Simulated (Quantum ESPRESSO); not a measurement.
Run report: GaF, relaxation of cell and atoms

- system: GaF (P4/mmm, 2 atoms in the cell)
- method: Kohn-Sham DFT of a periodic cell, RPBE with D3(BJ), GBRV 1.5 PBE, no spin polarisation (Quantum ESPRESSO 7.5)

The structure was made by swapping elements on the sites of another compound; it need not be a known phase. Some settings of this run were made unusual or wrong on purpose.

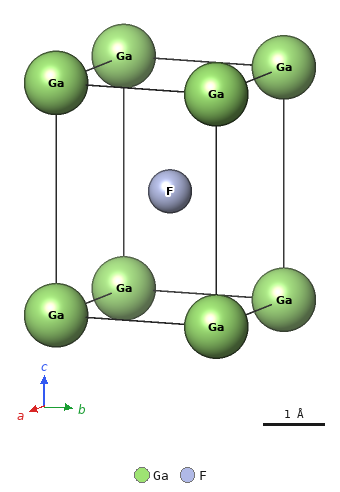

*The structure (ball-and-stick view of the cell of the calculation, seen slightly off an axis). An atom can appear more than once, as a periodic image.*

### The input
```
&CONTROL
  calculation = 'vc-relax'
  prefix = 'pwscf'
  outdir = './tmp'
  pseudo_dir = './pseudo'
  tprnfor = .true.
  tstress = .true.
  disk_io = 'low'
  nstep = 30
  forc_conv_thr = 0.0004
  etot_conv_thr = 1d-05
/
&SYSTEM
  ibrav = 0
  nat = 2
  ntyp = 2
  ecutwfc = 45
  ecutrho = 360
  nbnd = 20
  input_dft = 'rpbe'
  occupations = 'smearing'
  smearing = 'fd'
  degauss = 0.00734986
  vdw_corr = 'grimme-d3'
  dftd3_version = 4
/
&ELECTRONS
  conv_thr = 4d-10
  electron_maxstep = 100
  mixing_beta = 0.5
/
&IONS
  ion_dynamics = 'bfgs'
/
&CELL
  cell_dynamics = 'bfgs'
  press = 0
  press_conv_thr = 0.3
/
ATOMIC_SPECIES
Ga    69.7230 ga_pbe_v1.4.uspp.F.UPF
F     18.9984 f_pbe_v1.4.uspp.F.UPF
CELL_PARAMETERS angstrom
   2.8876551000    0.0000000000    0.0000000000
   0.0000000000    2.8876551000    0.0000000000
   0.0000000000    0.0000000000    3.9161309000
ATOMIC_POSITIONS crystal
Ga     0.0000000000    0.0000000000    0.0000000000
F      0.5000000000    0.5000000000    0.5000000000
K_POINTS automatic
1 1 1 0 0 0
```

Run on 1 thread of Intel Xeon (Sapphire Rapids), 16 GiB of memory available, shared host.

Run as:
```bash
OMP_NUM_THREADS=1 pw.x -in pw.in > pw.out
```

### Output
```
This program is part of the open-source Quantum ESPRESSO suite
     for quantum simulation of materials; please cite
         "P. Giannozzi et al., J. Phys.:Condens. Matter 21 395502 (2009);
         "P. Giannozzi et al., J. Phys.:Condens. Matter 29 465901 (2017);
         "P. Giannozzi et al., J. Chem. Phys. 152 154105 (2020);
          URL
     in publications or presentations arising from this work. More details at

     IMPORTANT: XC functional enforced from input :
     Exchange-correlation= RPBE
                           (   1   4  44   4   0   0   0)
     Any further DFT definition will be discarded
     Please, verify this is what you really want

     Message from routine setup:
     using ibrav=0 with symmetry is DISCOURAGED, use correct ibrav instead

     G-vector sticks info
     --------------------
     sticks:   dense  smooth     PW     G-vecs:    dense   smooth      PW
     Sum         853     421    101                25481     9027    1123

     Using Slab Decomposition

     bravais-lattice index     =            0
     lattice parameter (alat)  =       5.4569  a.u.
     unit-cell volume          =     220.3659 (a.u.)^3
     number of atoms/cell      =            2
     number of atomic types    =            2
     number of electrons       =        26.00
     number of Kohn-Sham states=           20
     kinetic-energy cutoff     =      45.0000  Ry
     charge density cutoff     =     360.0000  Ry
     scf convergence threshold =      4.0E-10
     mixing beta               =       0.5000
     number of iterations used =            8  plain     mixing
     energy convergence thresh.=      1.0E-05
     force convergence thresh. =      4.0E-04
     press convergence thresh. =      3.0E-01
     Exchange-correlation= RPBE
                           (   1   4  44   4   0   0   0)
     nstep                     =           30

     celldm(1)=   5.456877  celldm(2)=   0.000000  celldm(3)=   0.000000
     celldm(4)=   0.000000  celldm(5)=   0.000000  celldm(6)=   0.000000

     crystal axes: (cart. coord. in units of alat)
               a(1) = (   1.000000   0.000000   0.000000 )
               a(2) = (   0.000000   1.000000   0.000000 )
               a(3) = (   0.000000   0.000000   1.356163 )

     reciprocal axes: (cart. coord. in units 2 pi/alat)
               b(1) = (  1.000000  0.000000  0.000000 )
               b(2) = (  0.000000  1.000000  0.000000 )
               b(3) = (  0.000000  0.000000  0.737375 )

     PseudoPot. # 1 for Ga read from file:
     ga_pbe_v1.4.uspp.F.UPF
     Pseudo is Ultrasoft + core correction, Zval = 19.0
     Generated by new atomic code, or converted to UPF format
     Using radial grid of  871 points,  6 beta functions with:
                l(1) =   0
                l(2) =   0
                l(3) =   1
                l(4) =   1
                l(5) =   2
                l(6) =   2
     Q(r) pseudized with  8 coefficients,  rinner =    1.250   1.250   1.250
                                                       1.250   1.250

     PseudoPot. # 2 for F  read from file:
     f_pbe_v1.4.uspp.F.UPF
     Pseudo is Ultrasoft, Zval =  7.0
     Generated by new atomic code, or converted to UPF format
     Using radial grid of  799 points,  4 beta functions with:
                l(1) =   0
                l(2) =   0
                l(3) =   1
                l(4) =   1
     Q(r) pseudized with  8 coefficients,  rinner =    0.950   0.950   0.950

     atomic species   valence    mass     pseudopotential
     Ga               19.00    69.72300     Ga( 1.00)
     F                 7.00    18.99840     F ( 1.00)

     16 Sym. Ops., with inversion, found

   Cartesian axes

     site n.     atom                  positions (alat units)
         1        Ga     tau(   1) = (   0.0000000   0.0000000   0.0000000  )
         2        F      tau(   2) = (   0.5000000   0.5000000   0.6780815  )

     --------------------------------------------
     DFT-D3 Dispersion Correction (3-body terms):
     --------------------------------------------
       Reference C6 values for interpolation:

         atom   Coordination number   C6
         F          0.000            19.38
         F          0.998            14.27
         Ga         0.000           967.50
         Ga         0.960           843.30
         Ga         1.931           515.75
         Ga         2.923           344.63

       Values used:

         atom   Coordination number  R0_AB[au]  C6      C8
         Ga         3.160            3.740    345.07  38792.53
         F          0.505            2.173     16.63    284.51

         Molecular C6 ( Ry / a.u.^6 ) =       495.78

     number of k points=     1  Fermi-Dirac smearing, width (Ry)=  0.0073
                       cart. coord. in units 2pi/alat
        k(    1) = (   0.0000000   0.0000000   0.0000000), wk =   2.0000000

     Dense  grid:    25481 G-vectors     FFT dimensions: (  36,  36,  45)

     Smooth grid:     9027 G-vectors     FFT dimensions: (  24,  24,  32)

     Initial potential from superposition of free atoms

     starting charge      25.0000, renormalised to      26.0000
     Starting wfcs are   16 randomized atomic wfcs +    4 random wfcs

     Self-consistent Calculation

     iteration #  1     ecut=    45.00 Ry     beta= 0.50
     Davidson diagonalization with overlap
     ethr =  1.00E-02,  avg # of iterations =  5.0

     total energy              =    -463.10372058 Ry
     estimated scf accuracy    <       3.47001810 Ry

     iteration #  2     ecut=    45.00 Ry     beta= 0.50
     Davidson diagonalization with overlap
     ethr =  1.00E-02,  avg # of iterations =  2.0

     total energy              =    -464.42500288 Ry
     estimated scf accuracy    <       0.73956841 Ry

     iteration #  3     ecut=    45.00 Ry     beta= 0.50
     Davidson diagonalization with overlap
     ethr =  2.84E-03,  avg # of iterations =  2.0

     total energy              =    -464.53670974 Ry
     estimated scf accuracy    <       0.06108338 Ry

     iteration #  4     ecut=    45.00 Ry     beta= 0.50
     Davidson diagonalization with overlap
     ethr =  2.35E-04,  avg # of iterations =  6.0

     total energy              =    -464.54042334 Ry
     estimated scf accuracy    <       0.00904339 Ry

     iteration #  5     ecut=    45.00 Ry     beta= 0.50
     Davidson diagonalization with overlap
     ethr =  3.48E-05,  avg # of iterations =  2.0

     total energy              =    -464.54208379 Ry
     estimated scf accuracy    <       0.00223205 Ry

     iteration #  6     ecut=    45.00 Ry     beta= 0.50
     Davidson diagonalization with overlap
     ethr =  8.58E-06,  avg # of iterations =  5.0

     total energy              =    -464.54254507 Ry
     estimated scf accuracy    <       0.00001612 Ry

     iteration #  7     ecut=    45.00 Ry     beta= 0.50
     Davidson diagonalization with overlap
     ethr =  6.20E-08,  avg # of iterations =  4.0

     total energy              =    -464.54255144 Ry
     estimated scf accuracy    <       0.00000580 Ry

     iteration #  8     ecut=    45.00 Ry     beta= 0.50
     Davidson diagonalization with overlap
     ethr =  2.23E-08,  avg # of iterations =  2.0

     total energy              =    -464.54255327 Ry
     estimated scf accuracy    <       0.00000036 Ry

     iteration #  9     ecut=    45.00 Ry     beta= 0.50
     Davidson diagonalization with overlap
     ethr =  1.38E-09,  avg # of iterations =  2.0

     total energy              =    -464.54255332 Ry
     estimated scf accuracy    <       0.00000001 Ry

     iteration # 10     ecut=    45.00 Ry     beta= 0.50
     Davidson diagonalization with overlap
     ethr =  4.72E-11,  avg # of iterations =  2.0

     total energy              =    -464.54255332 Ry
     estimated scf accuracy    <          6.5E-10 Ry

[... 77 further cycles ...]
     iteration #  3     ecut=    45.00 Ry     beta= 0.50
     Davidson diagonalization with overlap
     ethr =  1.50E-03,  avg # of iterations =  2.0

     total energy              =    -464.75459856 Ry
     estimated scf accuracy    <       0.01940167 Ry

     iteration #  4     ecut=    45.00 Ry     beta= 0.50
     Davidson diagonalization with overlap
     ethr =  7.46E-05,  avg # of iterations =  5.0

     total energy              =    -464.75686635 Ry
     estimated scf accuracy    <       0.00416107 Ry

     iteration #  5     ecut=    45.00 Ry     beta= 0.50
     Davidson diagonalization with overlap
     ethr =  1.60E-05,  avg # of iterations =  2.0

     total energy              =    -464.75706267 Ry
     estimated scf accuracy    <       0.00046022 Ry

     iteration #  6     ecut=    45.00 Ry     beta= 0.50
     Davidson diagonalization with overlap
     ethr =  1.77E-06,  avg # of iterations =  2.0

     total energy              =    -464.75719425 Ry
     estimated scf accuracy    <       0.00001221 Ry

     iteration #  7     ecut=    45.00 Ry     beta= 0.50
     Davidson diagonalization with overlap
     ethr =  4.70E-08,  avg # of iterations =  2.0

     total energy              =    -464.75719526 Ry
     estimated scf accuracy    <       0.00000110 Ry

     iteration #  8     ecut=    45.00 Ry     beta= 0.50
     Davidson diagonalization with overlap
     ethr =  4.21E-09,  avg # of iterations =  4.0

     total energy              =    -464.75719563 Ry
     estimated scf accuracy    <       0.00000001 Ry

     iteration #  9     ecut=    45.00 Ry     beta= 0.50
     Davidson diagonalization with overlap
     ethr =  3.96E-11,  avg # of iterations =  2.0

     total energy              =    -464.75719563 Ry
     estimated scf accuracy    <          4.5E-09 Ry

     iteration # 10     ecut=    45.00 Ry     beta= 0.50
     Davidson diagonalization with overlap
     ethr =  1.74E-11,  avg # of iterations =  2.0

     total energy              =    -464.75719563 Ry
     estimated scf accuracy    <          1.2E-10 Ry

     iteration # 11     ecut=    45.00 Ry     beta= 0.50
     Davidson diagonalization with overlap
     ethr =  4.74E-13,  avg # of iterations =  4.0

     total energy              =    -464.75719563 Ry
     estimated scf accuracy    <          5.4E-12 Ry

     iteration # 12     ecut=    45.00 Ry     beta= 0.50
     Davidson diagonalization with overlap
     ethr =  1.00E-13,  avg # of iterations =  1.0

     End of self-consistent calculation

          k = 0.0000 0.0000 0.0000 (   701 PWs)   bands (ev):

   -82.0442 -82.0442 -81.9133 -10.2884  -3.6634  -3.1491  -1.9672  -1.9672
    -1.8667   2.5430   5.8499  12.1940  12.1940  17.4236  25.1384  30.8336
    30.8336  32.0798  39.2049  40.2433

     the Fermi energy is    15.0264 ev

!    total energy              =    -464.75719563 Ry
     estimated scf accuracy    <          7.8E-13 Ry
     smearing contrib. (-TS)   =      -0.00000000 Ry
     internal energy E=F+TS    =    -464.75719563 Ry

     The total energy is F=E-TS. E is the sum of the following terms:
     one-electron contribution =    -336.03194957 Ry
     hartree contribution      =     183.76713008 Ry
     xc contribution           =     -58.34259445 Ry
     ewald contribution        =    -253.99637524 Ry
     DFT-D3 Dispersion         =      -0.15340644 Ry

     convergence has been achieved in  12 iterations

     Forces acting on atoms (cartesian axes, Ry/au):

     atom    1 type  1   force =     0.00000000    0.00000000    0.00000000
     atom    2 type  2   force =     0.00000000    0.00000000    0.00000000

     Total force =     0.000000     Total SCF correction =     0.000000

     Computing stress (Cartesian axis) and pressure

          total   stress  (Ry/bohr**3)                   (kbar)     P=       -3.89
  -0.00003411   0.00000000   0.00000000           -5.02        0.00        0.00
   0.00000000  -0.00003411   0.00000000            0.00       -5.02        0.00
   0.00000000   0.00000000  -0.00001110            0.00        0.00       -1.63

=------------------------------------------------------------------------------=
   JOB DONE.
=------------------------------------------------------------------------------=
```

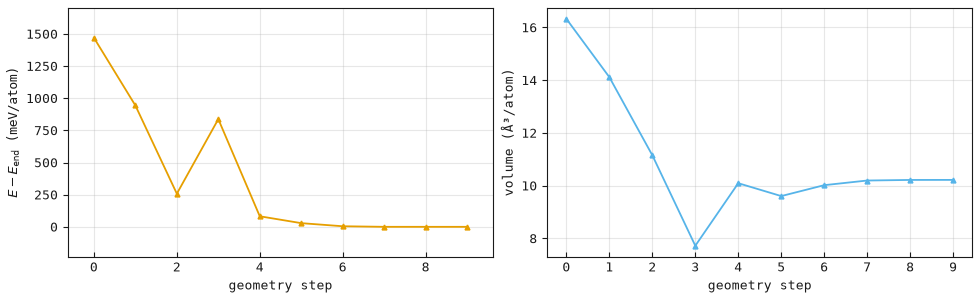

*Progress of the relaxation, step by step (steps are counted from 0).*

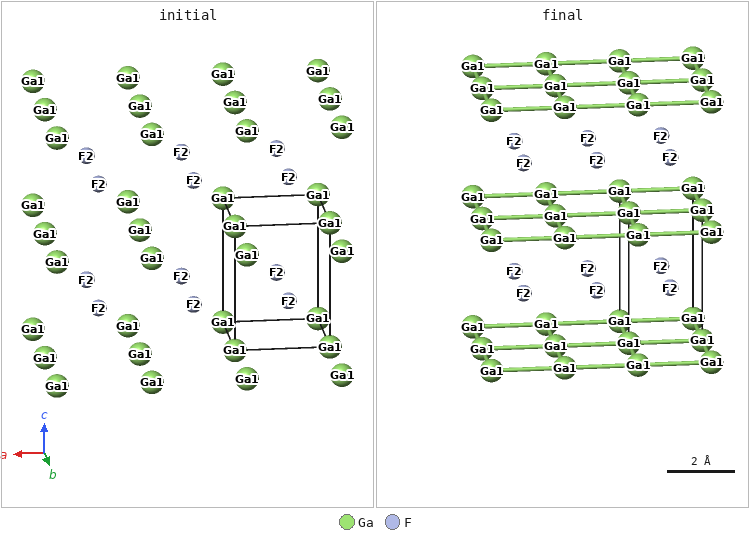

*Before (left) and after (right) the relaxation, at one scale (ball-and-stick view of the cell of the calculation, repeated 3 × 2 × 2, seen at an oblique angle).*

No atom moves by more than 0.005 Å relative to the cell. Cell: a = b 2.888 → 2.229 Å (−22.8 %), c 3.916 → 4.112 Å (+5.0 %). Volume −37.4 %. Among the contacts that change: Ga1–Ga1 2.888 → 2.229 Å. The space group stays P4/mmm (No. 123). After 9 geometry steps the energy has fallen by 1470 meV per atom. All forces vanish by symmetry, so only the cell relaxes. (Atoms are counted from 1 in the order of the input.)

### What the run reported

- outcome: converged
- space group (tolerance 0.01 Å): P4/mmm (123)
- electrons treated: 26
- free energy: −6323.3438 eV
- Fermi energy: 15.026 eV
- gap on the k-point mesh: 5.23 eV
- pressure: −0.39 GPa
- final volume: 20.44 Å³
- largest force (length of the vector) at the end: under 0.001 eV/Å
- final cell: a = 2.229 Å, b = 2.229 Å, c = 4.112 Å, α = 90.00°, β = 90.00°, γ = 90.00°
- wall time: 53 s
- peak memory: 0.15 GiB

Some settings of this run were drawn to be unusual or wrong (k set to [1, 1, 1] (from [9, 9, 7])). It converged; results that depend on the unusual settings are not reference values. Further notes kept with the run: potentials made for another functional; negative rho. Points of doubt noted for this run: coarse mesh; potentials made for another functional. So coarse a mesh can miss the band edges, so the true gap of this method can be much smaller, or zero.
